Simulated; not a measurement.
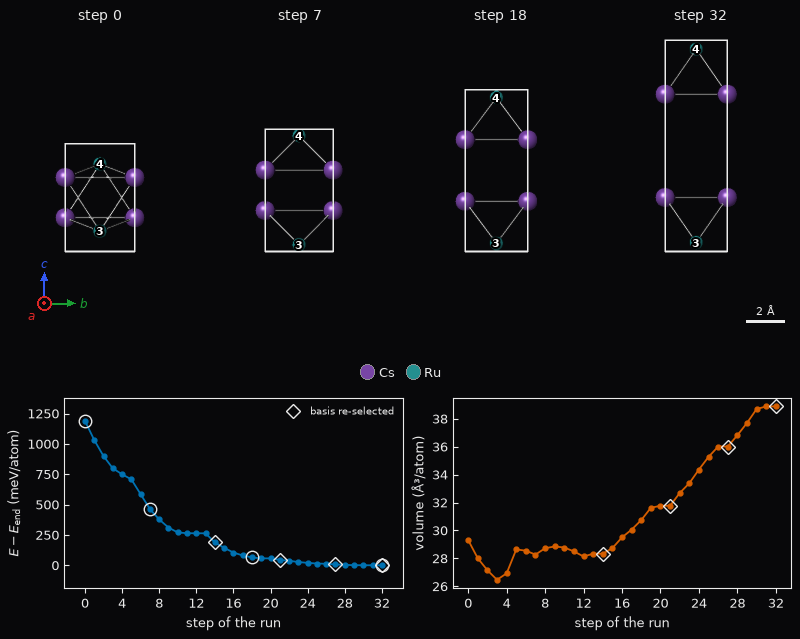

Frames of a relaxation of solid CsRu (built on the AuCd (B19)_51 type) (coarse preliminary run), marked on the history of the run. A ball-and-stick model of the cell of the calculation, seen along the a axis.

Case: AuCd (B19) type (Pmma, No. 51).

All numbers below come from an electronic-structure code, DFT PBE, scalar-relativistic, plane waves, PAW.

Input
```yaml
crystal:
  lattice:
    - [5.5777935344, 0.0, 0.0]
    - [0.0, 3.6911868977, 0.0]
    - [0.0, 0.0, 5.6949740708]
  atoms:
    - { symbol: Cs, position: [0.75, 0.0, 0.687] }
    - { symbol: Cs, position: [0.25, 0.0, 0.313] }
    - { symbol: Ru, position: [0.75, 0.5, 0.188] }
    - { symbol: Ru, position: [0.25, 0.5, 0.812] }
basis:
  ecutwfc: 420
kpoints:
  mp_grid: { grid: [4, 6, 4] }
hamiltonian:
  xc: pbe
scf:
  occupations: { method: gaussian, width: 0.1 }
  lower_state_search: "off"
output:
  forces: true
  stress: true
  eigenvalues: true
relax:
  adjacent_minimum: "off"
  f_tol: 0.04
  max_steps: 70
  cell: { stress_tol: 0.4 }
```

Launched with:
```bash
dft run input.yaml --threads 1 --pin off --max-ram 2560MiB --backend cpu --events-out ev --progress --plain --runs-dir out
```

Describe the path.

Answer. The largest moves relative to the cell, 1.63 Å, are those of Ru3 and Ru4. Ru3 goes along −c. By element the largest moves are Ru 1.63 Å, Cs 0.64 Å. The volume changes by +32.7 %, with a 5.578 → 4.221 Å (−24.3 %), b 3.691 → 3.298 Å (−10.7 %), c 5.695 → 11.176 Å (+96.2 %). Some distances before and after: Cs1–Ru3 3.389 → 8.023 Å, Cs1–Cs2 3.509 → 5.862 Å, Ru3–Ru4 3.516 → 2.311 Å, Cs1–Cs1 3.691 → 3.298 Å. Near contacts open: Cs1–Cs2 (3.51 → 5.86 Å), Cs1–Ru3 (3.39 → 8.02 Å), Cs2–Ru4 (3.39 → 8.02 Å). The space group stays Pmma (No. 51). After 28 accepted moves (32 points after the start) the energy has fallen by 1190 meV per atom. Largest force component: 1.2 eV/Å at the start, 0.015 eV/Å at the end. The pressure goes from −2.62 to −0.02 GPa. The SCF was repeated 4 times at an unchanged geometry on a basis and grid sized afresh for the cell, which shifted the energy by 75.5 meV per atom at most. Energy changes below include the shifts from bases selected anew. From step 0 to 7: Ru atoms move most (0.86 Å), volume −3.5 %, energy −726 meV per atom. From step 7 to 18: Cs atoms move most (0.21 Å), volume +8.7 %, energy −399 meV per atom. From step 18 to 32: Cs atoms move most (0.61 Å), volume +26.5 %, energy −64.9 meV per atom.

The PBE cell relaxation behind this (4 atoms in its input) took 3.7 min on one thread of Arm Neoverse V2, with a peak memory of 0.47 GiB. The host was shared, so the time is rough. The program was a development build.
